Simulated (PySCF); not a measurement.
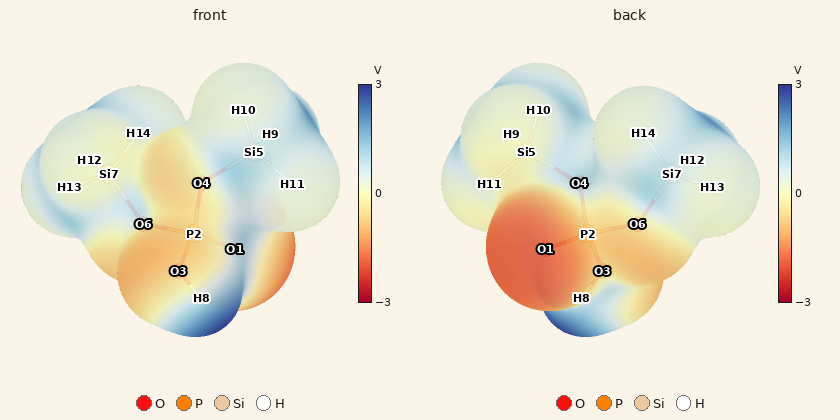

Figure 1: H7O4PSi2 (SMILES O=P(O)(O[SiH3])O[SiH3]). The molecular electrostatic potential painted on the density surface at 0.002 e/bohr³, seen from the front and from behind; red is negative and blue positive.

Geometry: PBE0-D3(BJ)/def2-SVP.

These are results of PBE0/pcSseg-1, SCF density, gas phase, non-relativistic in PySCF 2.14.0, not measurements.

```xyz
14

O    -0.4416    0.5292   -2.1530
P     0.0674    0.8310   -0.8017
O    -0.0149    2.3790   -0.3852
O    -0.7022    0.0658    0.3846
Si   -2.1397   -0.8259    0.2461
O     1.5800    0.4680   -0.4802
Si    2.2630   -0.5692    0.6673
H    -0.4322    2.8812   -1.0968
H    -1.9080   -2.0318   -0.5925
H    -2.4804   -1.2138    1.6398
H    -3.2076    0.0312   -0.3364
H     1.9986   -0.0488    2.0358
H     3.7193   -0.5747    0.3760
H     1.6917   -1.9357    0.5106
```

Question: Where is the surface potential most negative and most positive?

Answer: The most negative region (about −2.0 V, or −46 kcal/mol for a unit charge) lies over O1, the most positive (about +2.7 V, or +62 kcal/mol for a unit charge) over H8. O1 is a likely acceptor of a hydrogen bond.

Question: How polar is the molecule by this calculation?

Answer: Its dipole moment is 2.15 D.

The PBE0/pcSseg-1 NMR shielding run behind this (14 atoms in its input) took 42 s (wall time) on one thread of AMD EPYC 7R43, with a peak memory of 0.94 GiB. The host was shared, so the time is rough.
